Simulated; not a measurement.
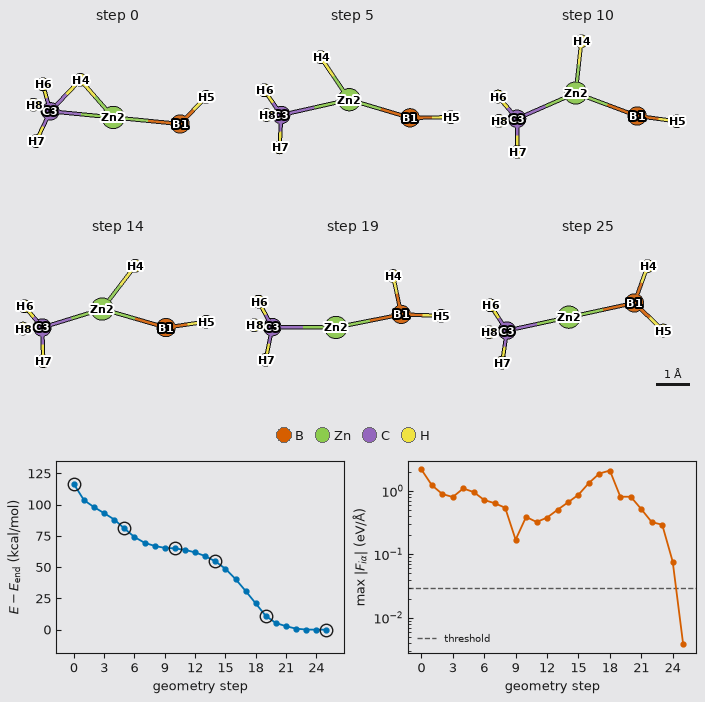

Frames of a relaxation of CH₅BZn, marked on the history of the run. A ball-and-stick model, seen face on.

These are results of RKS PBE-D4/def2-SVP, not measurements.

The input:
```yaml
crystal:
  periodic: [false, false, false]
  atoms:
    - {symbol: B, position_ang: [-1.165371, 1.573128, -1.126359]}
    - {symbol: Zn, position_ang: [-0.094148, 0.128631, -0.091173]}
    - {symbol: C, position_ang: [0.912813, -1.230782, 0.881891]}
    - {symbol: H, position_ang: [0.195659, -0.173116, 1.380513]}
    - {symbol: H, position_ang: [-1.194327, 2.726265, -0.793119]}
    - {symbol: H, position_ang: [1.590388, -0.778344, 1.611639]}
    - {symbol: H, position_ang: [1.515488, -1.840283, 0.202164]}
    - {symbol: H, position_ang: [0.244041, -1.905469, 1.424607]}
basis:
  gaussian: {orbitals: def2-SVP}
hamiltonian: {xc: pbe, dispersion: d4}
relax: {f_tol: 0.03, max_steps: 250}
```

Command:
```bash
dft run in.yaml --threads 2 --pin off --events-out ev --progress --plain --max-ram 4352MiB
```

Describe the path.

The largest move after the best rigid fit is that of H4, 3.09 Å. By element the largest moves are H 3.09 Å, B 1.10 Å, Zn 0.57 Å, C 0.49 Å. Some distances before and after: C3–H4 1.372 → 4.797 Å, B1–H4 3.345 → 1.222 Å, Zn2–H4 1.530 → 2.916 Å, B1–H5 1.201 → 1.222 Å. New bonds form, among them: B1–H4 (3.34 → 1.22 Å). Bonds break, among them: C3–H4 (1.37 → 4.80 Å), Zn2–H4 (1.53 → 2.92 Å). After 25 geometry steps the energy has fallen by 116.5 kcal/mol. Largest force component: 2.2 eV/Å at the start, 0.0038 eV/Å at the end. Cost: 39 s on 2 threads of Intel Xeon Platinum 8259CL @ 2.50GHz, on a shared host. From step 0 to 5: H atoms move most (0.73 Å), energy −35.6 kcal/mol. From step 5 to 10: H4 moves most (0.95 Å), energy −16.0 kcal/mol. From step 10 to 14: H4 moves most (0.76 Å), energy −10.4 kcal/mol. From step 14 to 19: H4 moves most (0.70 Å), energy −43.7 kcal/mol. From step 19 to 25: H4 moves most (0.69 Å), energy −10.9 kcal/mol.

| step | E − E(0), kcal/mol | largest force component, eV/Å |
| --- | --- | --- |
| 0 | 0.00 | 2.1899 |
| 1 | -12.87 | 1.2363 |
| 2 | -18.48 | 0.8970 |
| 3 | -23.31 | 0.8047 |
| 4 | -28.38 | 1.0992 |
| 5 | -35.57 | 0.9624 |
| 6 | -42.42 | 0.7221 |
| 7 | -46.99 | 0.6426 |
| 8 | -49.55 | 0.5454 |
| 9 | -51.07 | 0.1705 |
| 10 | -51.52 | 0.3907 |
| 11 | -52.66 | 0.3247 |
| 12 | -54.70 | 0.3802 |
| 13 | -57.65 | 0.5056 |
| 14 | -61.87 | 0.6629 |
| 15 | -67.81 | 0.8739 |
| 16 | -76.00 | 1.3408 |
| 17 | -85.53 | 1.8922 |
| 18 | -95.52 | 2.1065 |
| 19 | -105.59 | 0.8143 |
| 20 | -111.24 | 0.8127 |
| 21 | -113.76 | 0.5185 |
| 22 | -115.74 | 0.3234 |
| 23 | -116.44 | 0.2939 |
| 24 | -116.52 | 0.0769 |
| 25 | -116.54 | 0.0038 |
